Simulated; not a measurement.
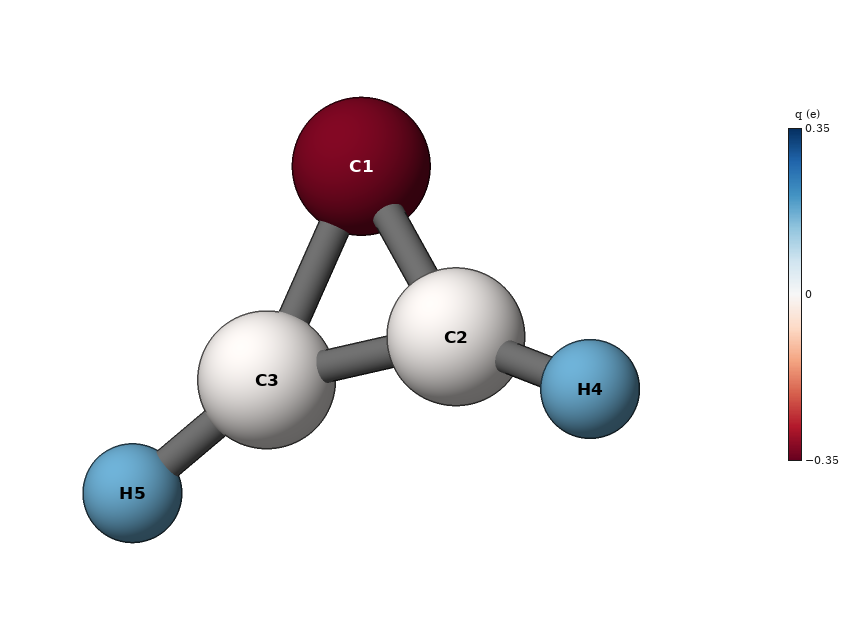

Atoms are coloured by their Mulliken charges. The geometry was computed by an optimisation with PBE0-D4/def2-TZVP. No frequency run is at hand to confirm it as a minimum. Method: RKS PBE0-D4/def2-TZVP.

List the Mulliken charges.

| atom | value (e) |
| --- | --- |
| C1 | −0.33 |
| C2 | −0.01 |
| C3 | −0.01 |
| H4 | 0.17 |
| H5 | 0.17 |

Mulliken values depend strongly on the basis set and can even reverse the polarity of a bond.

Run time: the PBE0-D4/def2-TZVP relaxation behind this (5 atoms in its input) took 6.5 s of wall time on 2 threads of Arm Neoverse V1. The host was shared, so the time is rough. The program was a development build.
